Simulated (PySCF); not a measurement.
# NMR shielding calculation, with input and output: C4H9FOSi

The run: NMR shielding calculation of C4H9FOSi. Method and program: GIAO B97-2/pcSseg-1 NMR shielding, non-relativistic, gas phase (PySCF 2.14.0).

The run did not end well. The geometry comes from this level: GFN2-xTB.

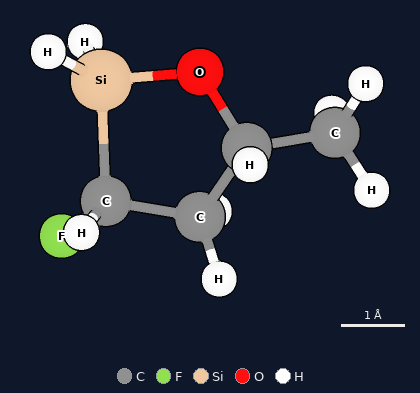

The structure (ball-and-stick view, seen at a tilt). Bond lengths as drawn: C–C 1.52 to 1.53 Å, C–F 1.39 Å, C–H 1.09 to 1.10 Å, C–O 1.42 Å, C–Si 1.93 Å, H–Si 1.46 Å and O–Si 1.63 Å.

**Input file**
```
{"job": {"kind": "nmr", "xc": "B97-2", "basis": "pcSseg-1", "pop": false, "scf": {"max_cycle": 3}}, "charge": 0, "multiplicity": 1}
C      2.130802    -0.303973     0.201496
C      0.726714    -0.031147     0.719407
C     -0.313907    -0.988802     0.130282
C     -1.671875    -0.294908     0.198126
F     -2.519825    -0.806665    -0.772167
Si    -1.186108     1.554034    -0.037625
O      0.362673     1.302586     0.396757
H      2.429226    -1.317912     0.454180
H      2.833044     0.395647     0.646397
H      2.156967    -0.180472    -0.878226
H      0.718754    -0.109300     1.815218
H     -0.085229    -1.162672    -0.923441
H     -0.299369    -1.946525     0.650614
H     -2.172534    -0.493765     1.151860
H     -1.271022     1.973844    -1.428295
H     -1.845909     2.418973     0.931493
```

The first line tells a small driver script what to run in PySCF; the rest is the geometry in Å.

Hardware: 1 CPU thread, shared host.

Command:
```bash
OMP_NUM_THREADS=1 python <driver script> task.json out
```

**What the program printed**
```
final grid: 127920 points
cycle   1  E = -622.1491176504  dE =  8.285e-01  |g| = 8.375e-01  |ddm| = 3.499e+00
cycle   2  E = -621.9630665725  dE =  1.861e-01  |g| = 1.319e+00  |ddm| = 1.965e+00
cycle   3  E = -622.2710369241  dE = -3.080e-01  |g| = 1.271e-01  |ddm| = 1.435e+00
SCF not converged, last energy = -622.2710369241
```

**What the run reported**

```csv
quantity,value
outcome,not converged
total energy,−622.271037 hartree
HOMO,−7.50 eV
LUMO,0.35 eV
dipole moment,1.42 D
wall time,5.2 s
peak memory,0.71 GiB
```

Some settings of this run were drawn to be unusual or wrong. The run did not converge. At least one of its steps failed, so the values that rest on that step are not results.

Hardware: one thread of Arm Neoverse V1. The machine was shared with other jobs.
